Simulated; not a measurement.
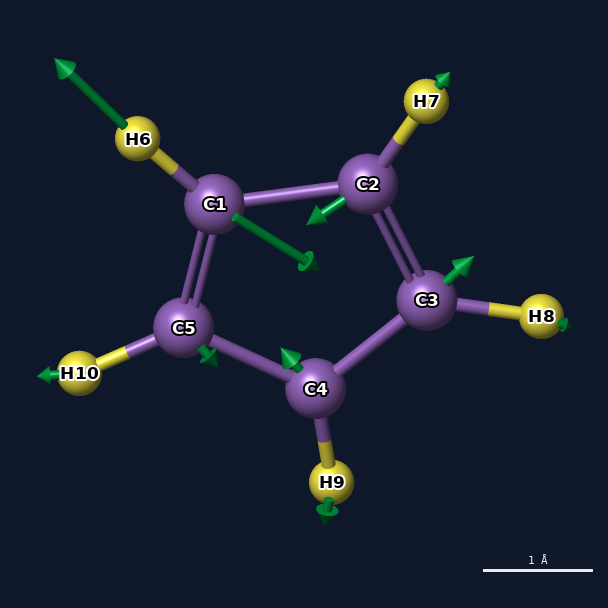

Arrows show the forces on the atoms, 0.4 Å of arrow for 1 eV/Å; forces under a tenth of the largest aren't drawn. Charge −1, singlet. Level of theory: r2SCAN-D4/def2-TZVPPD.

### Which bond do the forces act along most?

C1–H6, now 1.024 Å: the forces push its atoms apart, so a first step downhill lengthens it.

List the force components in the frame of the picture (x right, y up, z towards the viewer), in eV/Å.

```json
{"atom": "C1", "Fx": "1.97", "Fy": "−1.23", "Fz": "−1.27"}
{"atom": "C2", "Fx": "−0.90", "Fy": "−0.60", "Fz": "0.02"}
{"atom": "C3", "Fx": "0.65", "Fy": "0.61", "Fz": "0.28"}
{"atom": "C4", "Fx": "−0.44", "Fy": "0.51", "Fz": "0.32"}
{"atom": "C5", "Fx": "0.40", "Fy": "−0.46", "Fz": "−0.15"}
{"atom": "H6", "Fx": "−1.62", "Fy": "1.57", "Fz": "1.13"}
{"atom": "H7", "Fx": "0.27", "Fy": "0.34", "Fz": "0.17"}
{"atom": "H8", "Fx": "0.28", "Fy": "−0.10", "Fz": "−0.12"}
{"atom": "H9", "Fx": "−0.10", "Fy": "−0.61", "Fz": "−0.39"}
{"atom": "H10", "Fx": "−0.52", "Fy": "−0.04", "Fz": "0.01"}
```

The r2SCAN-D4/def2-TZVPPD run behind this (10 atoms in its input) took 9 s on 4 threads (processor not recorded). The program was a development build.
